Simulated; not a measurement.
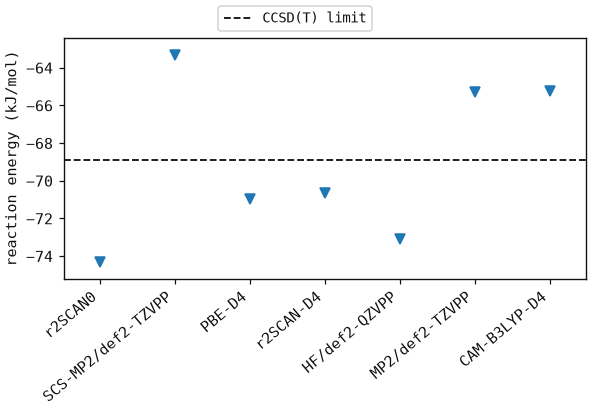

Electronic reaction energy of GaBH₄O (B[O][GaH2]) + HCl (Cl) → GaH₂Cl ([Cl][GaH2]) + BH₃O (BO) (SMILES in brackets) at several levels (functionals in def2-TZVPP unless a basis is named), isolated molecules at PBE0-D4 triple-zeta geometries, minima by their frequencies, no zero-point or thermal terms. The line is frozen-core CCSD(T) at the basis limit (MP2 extrapolated from triple and quadruple zeta, plus CCSD(T) less MP2 in a smaller set). No dispersion term is added to r2SCAN0. The distance of SCS-MP2/def2-TZVPP and MP2/def2-TZVPP to the limit includes basis error. The limit lies 4.8 kJ/mol from CCSD(T)/def2-TZVPP, so the line itself is uncertain by a part of that.

What do zero-point energy and temperature add?

Answer. Zero-point change 13.0 kJ/mol; at 298.15 K and 1 bar the CCSD(T) limit plus thermal terms gives an enthalpy of reaction of −59.4 and a free energy of −57.4 kJ/mol (harmonic PBE0-D4 modes, ideal gas).

Give the values.

Answer.
```csv
level,kJ/mol,less CCSD(T) limit
r2SCAN0,−74.3,−5.4
SCS-MP2/def2-TZVPP,−63.3,5.6
PBE-D4,−71.0,−2.1
r2SCAN-D4,−70.6,−1.7
HF/def2-QZVPP,−73.1,−4.2
MP2/def2-TZVPP,−65.3,3.7
CAM-B3LYP-D4,−65.2,3.7
CCSD(T) limit,−68.9,0.0
```

Known limits of this run: no scalar relativity up to krypton; outer-core shells are correlated without core-valence functions, which makes the correlated values less sure.
